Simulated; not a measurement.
**GaH2Cl: molecular dynamics (part 1 of 5)**

System: GaH2Cl.
Method: RKS PBE0/def2-SVP.

It belongs to a series of runs on one base structure; here: dynamics from the highest image of the converged band. Figures and captions count atoms from 1; the log counts them from 0 in places.

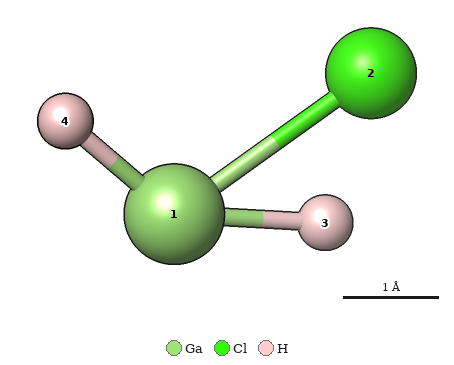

The structure as given in the input (ball-and-stick view, seen at a tilt; atoms are numbered from 1 in the order of the input). Sticks mark near contacts.

Input:
```yaml
crystal:
  periodic: [false, false, false]
  atoms:
    - { symbol: Ga, position_ang: [0.249084, 0.0, -0.553798] }
    - { symbol: Cl, position_ang: [1.30264, 0.0, 1.80246] }
    - { symbol: H, position_ang: [1.734224, 0.0, 0.212055] }
    - { symbol: H, position_ang: [-1.328349, 0.0, -0.330517] }
basis:
  gaussian: { orbitals: def2-SVP }
hamiltonian:
  xc: pbe0
md:
  timestep: 0.5
  n_steps: 200
  ensemble: nve
  temperature: 100.0
  initial_velocities: maxwell_boltzmann
  seed: 9525
```

Machine: 1 thread of Intel Xeon (Granite Rapids), 32 GiB of memory available, shared host.

Command:
```bash
dft run input.yaml --threads 1 --pin off --max-ram 2048MiB --backend cpu --events-out ev --progress --plain --runs-dir out
```

What the program printed:
```
Engine: dft, x86_64-unknown-linux-gnu
Functional definition: PBE0
  parameter a = 0.25
  parameter kappa = 0.804
  parameter beta = 0.06672455060314922
  exchange = (1 - a)*pbe_x(kappa = kappa, mu = beta*pi^2/3) + a*exact_x
  correlation = pbe_c(beta = beta)
619 factors; integrals over basis functions are off by at most 3.7e-4 eV
mean field evaluation 1: about -64909.1663 eV, gradient 2.1e1 eV
mean field evaluation 2: about -64907.1319 eV, gradient 3.5e1 eV
mean field evaluation 4: about -64910.1850 eV, gradient 1.5e0 eV
mean field evaluation 8: about -64910.1930 eV, gradient 4.7e-2 eV
mean field evaluation 16: about -64910.1930 eV, gradient 4.2e-5 eV
mean field -64910.19299632 eV, -2385.4055949058 hartree, gradient 4.2e-5 eV, S^2 0.000000; 0 other end points of the search recorded, 0 dependent functions left out
the calculation of the forces begins
reference -64910.19301942 eV, -2385.4055957547 hartree; 25, 25 occupied and 35, 35 virtual orbitals, 619 factors
md step     0: t =     0.00 fs  T =   100.0 K  F+E_penalty+E_count = -64910.19299632 eV  E_kin = 0.025852 eV  conserved = -64910.16714432 eV  (28 SCF iters)
these checks for a lower state are left out or cut short: starts, cluster_reference, orbital_swaps, neighbouring_geometries, increment
619 factors; integrals over basis functions are off by at most 3.7e-4 eV
mean field -64910.19301090 eV, -2385.4055954417 hartree, gradient 2.2e-5 eV, S^2 0.000000; 0 other end points of the search recorded, 0 dependent functions left out
the calculation of the forces begins
reference -64910.19303398 eV, -2385.4055962898 hartree; 25, 25 occupied and 35, 35 virtual orbitals, 619 factors
md step     1: t =     0.50 fs  T =   100.1 K  F+E_penalty+E_count = -64910.19301090 eV  E_kin = 0.025867 eV  conserved = -64910.16714407 eV  (24 SCF iters)
[... from here on the SCF iterations and repeated set-up lines of each step are left out, up to the last step ...]
md step     2: t =     1.00 fs  T =    99.6 K  F+E_penalty+E_count = -64910.19289777 eV  E_kin = 0.025755 eV  conserved = -64910.16714309 eV  (24 SCF iters)
md step     3: t =     1.50 fs  T =    98.8 K  F+E_penalty+E_count = -64910.19267264 eV  E_kin = 0.025531 eV  conserved = -64910.16714165 eV  (24 SCF iters)
md step     4: t =     2.00 fs  T =    97.6 K  F+E_penalty+E_count = -64910.19236089 eV  E_kin = 0.025221 eV  conserved = -64910.16713954 eV  (24 SCF iters)
md step     5: t =     2.50 fs  T =    96.2 K  F+E_penalty+E_count = -64910.19199605 eV  E_kin = 0.024859 eV  conserved = -64910.16713717 eV  (24 SCF iters)
md step     6: t =     3.00 fs  T =    94.7 K  F+E_penalty+E_count = -64910.19161569 eV  E_kin = 0.024481 eV  conserved = -64910.16713477 eV  (24 SCF iters)
md step     7: t =     3.50 fs  T =    93.3 K  F+E_penalty+E_count = -64910.19125786 eV  E_kin = 0.024125 eV  conserved = -64910.16713259 eV  (24 SCF iters)
md step     8: t =     4.00 fs  T =    92.2 K  F+E_penalty+E_count = -64910.19095746 eV  E_kin = 0.023826 eV  conserved = -64910.16713099 eV  (24 SCF iters)
md step     9: t =     4.50 fs  T =    91.3 K  F+E_penalty+E_count = -64910.19074246 eV  E_kin = 0.023613 eV  conserved = -64910.16712977 eV  (25 SCF iters)
md step    10: t =     5.00 fs  T =    90.9 K  F+E_penalty+E_count = -64910.19063267 eV  E_kin = 0.023503 eV  conserved = -64910.16712918 eV  (25 SCF iters)
md step    11: t =     5.50 fs  T =    90.9 K  F+E_penalty+E_count = -64910.19063803 eV  E_kin = 0.023509 eV  conserved = -64910.16712917 eV  (24 SCF iters)
md step    12: t =     6.00 fs  T =    91.4 K  F+E_penalty+E_count = -64910.19075912 eV  E_kin = 0.023629 eV  conserved = -64910.16712967 eV  (25 SCF iters)
md step    13: t =     6.50 fs  T =    92.3 K  F+E_penalty+E_count = -64910.19098873 eV  E_kin = 0.023858 eV  conserved = -64910.16713049 eV  (24 SCF iters)
md step    14: t =     7.00 fs  T =    93.5 K  F+E_penalty+E_count = -64910.19131440 eV  E_kin = 0.024183 eV  conserved = -64910.16713144 eV  (24 SCF iters)
md step    15: t =     7.50 fs  T =    95.1 K  F+E_penalty+E_count = -64910.19172168 eV  E_kin = 0.024589 eV  conserved = -64910.16713229 eV  (24 SCF iters)
md step    16: t =     8.00 fs  T =    97.0 K  F+E_penalty+E_count = -64910.19219757 eV  E_kin = 0.025065 eV  conserved = -64910.16713284 eV  (24 SCF iters)
md step    17: t =     8.50 fs  T =    99.0 K  F+E_penalty+E_count = -64910.19273376 eV  E_kin = 0.025601 eV  conserved = -64910.16713292 eV  (24 SCF iters)
md step    18: t =     9.00 fs  T =   101.3 K  F+E_penalty+E_count = -64910.19332939 eV  E_kin = 0.026197 eV  conserved = -64910.16713240 eV  (25 SCF iters)
md step    19: t =     9.50 fs  T =   103.9 K  F+E_penalty+E_count = -64910.19399286 eV  E_kin = 0.026862 eV  conserved = -64910.16713124 eV  (25 SCF iters)
md step    20: t =    10.00 fs  T =   106.8 K  F+E_penalty+E_count = -64910.19474278 eV  E_kin = 0.027613 eV  conserved = -64910.16712948 eV  (25 SCF iters)
md step    21: t =    10.50 fs  T =   110.2 K  F+E_penalty+E_count = -64910.19560753 eV  E_kin = 0.028481 eV  conserved = -64910.16712697 eV  (25 SCF iters)
md step    22: t =    11.00 fs  T =   114.1 K  F+E_penalty+E_count = -64910.19662472 eV  E_kin = 0.029501 eV  conserved = -64910.16712416 eV  (25 SCF iters)
md step    23: t =    11.50 fs  T =   118.8 K  F+E_penalty+E_count = -64910.19783897 eV  E_kin = 0.030717 eV  conserved = -64910.16712202 eV  (25 SCF iters)
md step    24: t =    12.00 fs  T =   124.5 K  F+E_penalty+E_count = -64910.19929603 eV  E_kin = 0.032177 eV  conserved = -64910.16711917 eV  (25 SCF iters)
md step    25: t =    12.50 fs  T =   131.2 K  F+E_penalty+E_count = -64910.20104394 eV  E_kin = 0.033927 eV  conserved = -64910.16711683 eV  (25 SCF iters)
md step    26: t =    13.00 fs  T =   139.3 K  F+E_penalty+E_count = -64910.20312467 eV  E_kin = 0.036010 eV  conserved = -64910.16711508 eV  (25 SCF iters)
md step    27: t =    13.50 fs  T =   148.8 K  F+E_penalty+E_count = -64910.20557099 eV  E_kin = 0.038456 eV  conserved = -64910.16711469 eV  (25 SCF iters)
md step    28: t =    14.00 fs  T =   159.7 K  F+E_penalty+E_count = -64910.20839917 eV  E_kin = 0.041284 eV  conserved = -64910.16711563 eV  (27 SCF iters)
md step    29: t =    14.50 fs  T =   172.1 K  F+E_penalty+E_count = -64910.21160435 eV  E_kin = 0.044486 eV  conserved = -64910.16711862 eV  (27 SCF iters)
md step    30: t =    15.00 fs  T =   185.8 K  F+E_penalty+E_count = -64910.21515309 eV  E_kin = 0.048029 eV  conserved = -64910.16712416 eV  (25 SCF iters)
md step    31: t =    15.50 fs  T =   200.5 K  F+E_penalty+E_count = -64910.21897739 eV  E_kin = 0.051845 eV  conserved = -64910.16713270 eV  (25 SCF iters)
md step    32: t =    16.00 fs  T =   215.9 K  F+E_penalty+E_count = -64910.22296936 eV  E_kin = 0.055825 eV  conserved = -64910.16714441 eV  (25 SCF iters)
md step    33: t =    16.50 fs  T =   231.4 K  F+E_penalty+E_count = -64910.22697954 eV  E_kin = 0.059820 eV  conserved = -64910.16715947 eV  (25 SCF iters)
md step    34: t =    17.00 fs  T =   246.2 K  F+E_penalty+E_count = -64910.23081880 eV  E_kin = 0.063642 eV  conserved = -64910.16717681 eV  (26 SCF iters)
md step    35: t =    17.50 fs  T =   259.5 K  F+E_penalty+E_count = -64910.23427134 eV  E_kin = 0.067076 eV  conserved = -64910.16719513 eV  (26 SCF iters)
md step    36: t =    18.00 fs  T =   270.4 K  F+E_penalty+E_count = -64910.23711778 eV  E_kin = 0.069906 eV  conserved = -64910.16721189 eV  (25 SCF iters)
md step    37: t =    18.50 fs  T =   278.3 K  F+E_penalty+E_count = -64910.23917419 eV  E_kin = 0.071951 eV  conserved = -64910.16722352 eV  (26 SCF iters)
md step    38: t =    19.00 fs  T =   282.8 K  F+E_penalty+E_count = -64910.24034486 eV  E_kin = 0.073119 eV  conserved = -64910.16722556 eV  (25 SCF iters)
md step    39: t =    19.50 fs  T =   284.2 K  F+E_penalty+E_count = -64910.24068297 eV  E_kin = 0.073468 eV  conserved = -64910.16721467 eV  (25 SCF iters)
md step    40: t =    20.00 fs  T =   283.3 K  F+E_penalty+E_count = -64910.24043996 eV  E_kin = 0.073251 eV  conserved = -64910.16718910 eV  (25 SCF iters)
md step    41: t =    20.50 fs  T =   282.1 K  F+E_penalty+E_count = -64910.24008293 eV  E_kin = 0.072932 eV  conserved = -64910.16715117 eV  (25 SCF iters)
md step    42: t =    21.00 fs  T =   282.9 K  F+E_penalty+E_count = -64910.24025141 eV  E_kin = 0.073144 eV  conserved = -64910.16710783 eV  (26 SCF iters)
md step    43: t =    21.50 fs  T =   288.5 K  F+E_penalty+E_count = -64910.24164285 eV  E_kin = 0.074572 eV  conserved = -64910.16707068 eV  (25 SCF iters)
md step    44: t =    22.00 fs  T =   300.9 K  F+E_penalty+E_count = -64910.24483750 eV  E_kin = 0.077785 eV  conserved = -64910.16705206 eV  (25 SCF iters)
md step    45: t =    22.50 fs  T =   321.3 K  F+E_penalty+E_count = -64910.25011294 eV  E_kin = 0.083052 eV  conserved = -64910.16706124 eV  (25 SCF iters)
md step    46: t =    23.00 fs  T =   349.0 K  F+E_penalty+E_count = -64910.25731311 eV  E_kin = 0.090214 eV  conserved = -64910.16709917 eV  (25 SCF iters)
md step    47: t =    23.50 fs  T =   381.7 K  F+E_penalty+E_count = -64910.26583626 eV  E_kin = 0.098678 eV  conserved = -64910.16715851 eV  (25 SCF iters)
md step    48: t =    24.00 fs  T =   415.9 K  F+E_penalty+E_count = -64910.27475597 eV  E_kin = 0.107531 eV  conserved = -64910.16722476 eV  (25 SCF iters)
md step    49: t =    24.50 fs  T =   447.8 K  F+E_penalty+E_count = -64910.28304502 eV  E_kin = 0.115763 eV  conserved = -64910.16728157 eV  (25 SCF iters)
md step    50: t =    25.00 fs  T =   473.9 K  F+E_penalty+E_count = -64910.28982710 eV  E_kin = 0.122511 eV  conserved = -64910.16731588 eV  (25 SCF iters)
md step    51: t =    25.50 fs  T =   492.3 K  F+E_penalty+E_count = -64910.29458003 eV  E_kin = 0.127259 eV  conserved = -64910.16732066 eV  (25 SCF iters)
md step    52: t =    26.00 fs  T =   502.7 K  F+E_penalty+E_count = -64910.29724255 eV  E_kin = 0.129946 eV  conserved = -64910.16729659 eV  (25 SCF iters)
md step    53: t =    26.50 fs  T =   506.6 K  F+E_penalty+E_count = -64910.29820972 eV  E_kin = 0.130960 eV  conserved = -64910.16724967 eV  (25 SCF iters)
md step    54: t =    27.00 fs  T =   506.9 K  F+E_penalty+E_count = -64910.29824038 eV  E_kin = 0.131051 eV  conserved = -64910.16718941 eV  (25 SCF iters)
md step    55: t =    27.50 fs  T =   507.4 K  F+E_penalty+E_count = -64910.29830764 eV  E_kin = 0.131181 eV  conserved = -64910.16712626 eV  (25 SCF iters)
md step    56: t =    28.00 fs  T =   512.0 K  F+E_penalty+E_count = -64910.29942769 eV  E_kin = 0.132357 eV  conserved = -64910.16707091 eV  (25 SCF iters)
md step    57: t =    28.50 fs  T =   524.0 K  F+E_penalty+E_count = -64910.30248897 eV  E_kin = 0.135456 eV  conserved = -64910.16703306 eV  (25 SCF iters)
md step    58: t =    29.00 fs  T =   545.7 K  F+E_penalty+E_count = -64910.30809858 eV  E_kin = 0.141078 eV  conserved = -64910.16702048 eV  (25 SCF iters)
md step    59: t =    29.50 fs  T =   578.0 K  F+E_penalty+E_count = -64910.31645846 eV  E_kin = 0.149420 eV  conserved = -64910.16703836 eV  (25 SCF iters)
md step    60: t =    30.00 fs  T =   619.7 K  F+E_penalty+E_count = -64910.32728541 eV  E_kin = 0.160197 eV  conserved = -64910.16708851 eV  (25 SCF iters)
md step    61: t =    30.50 fs  T =   667.8 K  F+E_penalty+E_count = -64910.33979493 eV  E_kin = 0.172629 eV  conserved = -64910.16716631 eV  (25 SCF iters)
md step    62: t =    31.00 fs  T =   717.6 K  F+E_penalty+E_count = -64910.35278259 eV  E_kin = 0.185523 eV  conserved = -64910.16725941 eV  (25 SCF iters)
md step    63: t =    31.50 fs  T =   763.9 K  F+E_penalty+E_count = -64910.36482777 eV  E_kin = 0.197482 eV  conserved = -64910.16734622 eV  (25 SCF iters)
md step    64: t =    32.00 fs  T =   801.6 K  F+E_penalty+E_count = -64910.37462986 eV  E_kin = 0.207230 eV  conserved = -64910.16739951 eV  (27 SCF iters)
md step    65: t =    32.50 fs  T =   827.9 K  F+E_penalty+E_count = -64910.38142615 eV  E_kin = 0.214032 eV  conserved = -64910.16739379 eV  (27 SCF iters)
md step    66: t =    33.00 fs  T =   843.5 K  F+E_penalty+E_count = -64910.38536800 eV  E_kin = 0.218050 eV  conserved = -64910.16731803 eV  (27 SCF iters)
md step    67: t =    33.50 fs  T =   852.8 K  F+E_penalty+E_count = -64910.38766469 eV  E_kin = 0.220476 eV  conserved = -64910.16718819 eV  (27 SCF iters)
md step    68: t =    34.00 fs  T =   863.7 K  F+E_penalty+E_count = -64910.39032074 eV  E_kin = 0.223271 eV  conserved = -64910.16704932 eV  (27 SCF iters)
md step    69: t =    34.50 fs  T =   883.8 K  F+E_penalty+E_count = -64910.39544807 eV  E_kin = 0.228488 eV  conserved = -64910.16696016 eV  (27 SCF iters)
md step    70: t =    35.00 fs  T =   918.4 K  F+E_penalty+E_count = -64910.40438831 eV  E_kin = 0.237424 eV  conserved = -64910.16696466 eV  (28 SCF iters)
md step    71: t =    35.50 fs  T =   967.1 K  F+E_penalty+E_count = -64910.41706908 eV  E_kin = 0.250003 eV  conserved = -64910.16706658 eV  (28 SCF iters)
md step    72: t =    36.00 fs  T =  1024.0 K  F+E_penalty+E_count = -64910.43195835 eV  E_kin = 0.264732 eV  conserved = -64910.16722650 eV  (27 SCF iters)
md step    73: t =    36.50 fs  T =  1080.3 K  F+E_penalty+E_count = -64910.44666003 eV  E_kin = 0.279277 eV  conserved = -64910.16738305 eV  (27 SCF iters)
md step    74: t =    37.00 fs  T =  1127.0 K  F+E_penalty+E_count = -64910.45883919 eV  E_kin = 0.291356 eV  conserved = -64910.16748304 eV  (27 SCF iters)
md step    75: t =    37.50 fs  T =  1158.6 K  F+E_penalty+E_count = -64910.46703138 eV  E_kin = 0.299530 eV  conserved = -64910.16750187 eV  (25 SCF iters)
md step    76: t =    38.00 fs  T =  1174.3 K  F+E_penalty+E_count = -64910.47102935 eV  E_kin = 0.303584 eV  conserved = -64910.16744535 eV  (25 SCF iters)
md step    77: t =    38.50 fs  T =  1177.7 K  F+E_penalty+E_count = -64910.47180278 eV  E_kin = 0.304463 eV  conserved = -64910.16734002 eV  (25 SCF iters)
md step    78: t =    39.00 fs  T =  1175.4 K  F+E_penalty+E_count = -64910.47109484 eV  E_kin = 0.303876 eV  conserved = -64910.16721907 eV  (25 SCF iters)
md step    79: t =    39.50 fs  T =  1175.1 K  F+E_penalty+E_count = -64910.47089971 eV  E_kin = 0.303787 eV  conserved = -64910.16711267 eV  (25 SCF iters)
md step    80: t =    40.00 fs  T =  1183.4 K  F+E_penalty+E_count = -64910.47297755 eV  E_kin = 0.305935 eV  conserved = -64910.16704258 eV  (25 SCF iters)
md step    81: t =    40.50 fs  T =  1204.8 K  F+E_penalty+E_count = -64910.47849378 eV  E_kin = 0.311472 eV  conserved = -64910.16702159 eV  (25 SCF iters)
md step    82: t =    41.00 fs  T =  1240.7 K  F+E_penalty+E_count = -64910.48780862 eV  E_kin = 0.320756 eV  conserved = -64910.16705266 eV  (25 SCF iters)
md step    83: t =    41.50 fs  T =  1289.2 K  F+E_penalty+E_count = -64910.50042166 eV  E_kin = 0.333292 eV  conserved = -64910.16713016 eV  (25 SCF iters)
md step    84: t =    42.00 fs  T =  1345.4 K  F+E_penalty+E_count = -64910.51506389 eV  E_kin = 0.347825 eV  conserved = -64910.16723906 eV  (25 SCF iters)
md step    85: t =    42.50 fs  T =  1402.5 K  F+E_penalty+E_count = -64910.52993838 eV  E_kin = 0.362582 eV  conserved = -64910.16735618 eV  (25 SCF iters)
md step    86: t =    43.00 fs  T =  1453.1 K  F+E_penalty+E_count = -64910.54309747 eV  E_kin = 0.375646 eV  conserved = -64910.16745152 eV  (25 SCF iters)
md step    87: t =    43.50 fs  T =  1490.9 K  F+E_penalty+E_count = -64910.55292016 eV  E_kin = 0.385426 eV  conserved = -64910.16749425 eV  (25 SCF iters)
md step    88: t =    44.00 fs  T =  1513.0 K  F+E_penalty+E_count = -64910.55859403 eV  E_kin = 0.391131 eV  conserved = -64910.16746324 eV  (25 SCF iters)
md step    89: t =    44.50 fs  T =  1520.5 K  F+E_penalty+E_count = -64910.56043960 eV  E_kin = 0.393080 eV  conserved = -64910.16735941 eV  (25 SCF iters)
md step    90: t =    45.00 fs  T =  1519.0 K  F+E_penalty+E_count = -64910.55989278 eV  E_kin = 0.392679 eV  conserved = -64910.16721342 eV  (25 SCF iters)
md step    91: t =    45.50 fs  T =  1516.2 K  F+E_penalty+E_count = -64910.55904136 eV  E_kin = 0.391962 eV  conserved = -64910.16707973 eV  (25 SCF iters)
md step    92: t =    46.00 fs  T =  1519.4 K  F+E_penalty+E_count = -64910.55981482 eV  E_kin = 0.392801 eV  conserved = -64910.16701387 eV  (25 SCF iters)
md step    93: t =    46.50 fs  T =  1532.3 K  F+E_penalty+E_count = -64910.56316242 eV  E_kin = 0.396117 eV  conserved = -64910.16704510 eV  (25 SCF iters)
md step    94: t =    47.00 fs  T =  1553.0 K  F+E_penalty+E_count = -64910.56863057 eV  E_kin = 0.401472 eV  conserved = -64910.16715867 eV  (25 SCF iters)
md step    95: t =    47.50 fs  T =  1575.4 K  F+E_penalty+E_count = -64910.57457559 eV  E_kin = 0.407270 eV  conserved = -64910.16730523 eV  (25 SCF iters)
md step    96: t =    48.00 fs  T =  1591.6 K  F+E_penalty+E_count = -64910.57888769 eV  E_kin = 0.411460 eV  conserved = -64910.16742756 eV  (25 SCF iters)
md step    97: t =    48.50 fs  T =  1595.1 K  F+E_penalty+E_count = -64910.57984341 eV  E_kin = 0.412358 eV  conserved = -64910.16748565 eV  (25 SCF iters)
md step    98: t =    49.00 fs  T =  1583.0 K  F+E_penalty+E_count = -64910.57670518 eV  E_kin = 0.409236 eV  conserved = -64910.16746891 eV  (25 SCF iters)
md step    99: t =    49.50 fs  T =  1556.9 K  F+E_penalty+E_count = -64910.56988491 eV  E_kin = 0.402493 eV  conserved = -64910.16739200 eV  (27 SCF iters)
md step   100: t =    50.00 fs  T =  1521.9 K  F+E_penalty+E_count = -64910.56072256 eV  E_kin = 0.393440 eV  conserved = -64910.16728296 eV  (27 SCF iters)
md step   101: t =    50.50 fs  T =  1484.9 K  F+E_penalty+E_count = -64910.55105194 eV  E_kin = 0.383880 eV  conserved = -64910.16717149 eV  (27 SCF iters)
md step   102: t =    51.00 fs  T =  1453.1 K  F+E_penalty+E_count = -64910.54272883 eV  E_kin = 0.375647 eV  conserved = -64910.16708210 eV  (27 SCF iters)
md step   103: t =    51.50 fs  T =  1432.0 K  F+E_penalty+E_count = -64910.53723423 eV  E_kin = 0.370203 eV  conserved = -64910.16703161 eV  (23 SCF iters)
md step   104: t =    52.00 fs  T =  1424.9 K  F+E_penalty+E_count = -64910.53540132 eV  E_kin = 0.368373 eV  conserved = -64910.16702844 eV  (27 SCF iters)
md step   105: t =    52.50 fs  T =  1432.0 K  F+E_penalty+E_count = -64910.53727564 eV  E_kin = 0.370203 eV  conserved = -64910.16707302 eV  (27 SCF iters)
md step   106: t =    53.00 fs  T =  1450.4 K  F+E_penalty+E_count = -64910.54210543 eV  E_kin = 0.374947 eV  conserved = -64910.16715882 eV  (26 SCF iters)
md step   107: t =    53.50 fs  T =  1474.5 K  F+E_penalty+E_count = -64910.54845899 eV  E_kin = 0.381188 eV  conserved = -64910.16727064 eV  (25 SCF iters)
md step   108: t =    54.00 fs  T =  1497.3 K  F+E_penalty+E_count = -64910.55447855 eV  E_kin = 0.387094 eV  conserved = -64910.16738432 eV  (26 SCF iters)
md step   109: t =    54.50 fs  T =  1511.7 K  F+E_penalty+E_count = -64910.55826827 eV  E_kin = 0.390798 eV  conserved = -64910.16747028 eV  (26 SCF iters)
md step   110: t =    55.00 fs  T =  1512.0 K  F+E_penalty+E_count = -64910.55837372 eV  E_kin = 0.390876 eV  conserved = -64910.16749800 eV  (26 SCF iters)
md step   111: t =    55.50 fs  T =  1496.2 K  F+E_penalty+E_count = -64910.55425610 eV  E_kin = 0.386808 eV  conserved = -64910.16744798 eV  (26 SCF iters)
md step   112: t =    56.00 fs  T =  1467.0 K  F+E_penalty+E_count = -64910.54658595 eV  E_kin = 0.379261 eV  conserved = -64910.16732478 eV  (26 SCF iters)
md step   113: t =    56.50 fs  T =  1431.2 K  F+E_penalty+E_count = -64910.53716385 eV  E_kin = 0.370000 eV  conserved = -64910.16716367 eV  (26 SCF iters)
md step   114: t =    57.00 fs  T =  1397.8 K  F+E_penalty+E_count = -64910.52837524 eV  E_kin = 0.361352 eV  conserved = -64910.16702312 eV  (27 SCF iters)
md step   115: t =    57.50 fs  T =  1374.5 K  F+E_penalty+E_count = -64910.52230788 eV  E_kin = 0.355348 eV  conserved = -64910.16695979 eV  (26 SCF iters)
md step   116: t =    58.00 fs  T =  1365.1 K  F+E_penalty+E_count = -64910.51990396 eV  E_kin = 0.352905 eV  conserved = -64910.16699913 eV  (26 SCF iters)
```

The PBE0/def2-SVP dynamics run behind this (4 atoms in its input) took 2.6 min of wall time on one thread of Intel Xeon 6975P-C (Granite Rapids). The machine was shared, and the program was a development build.
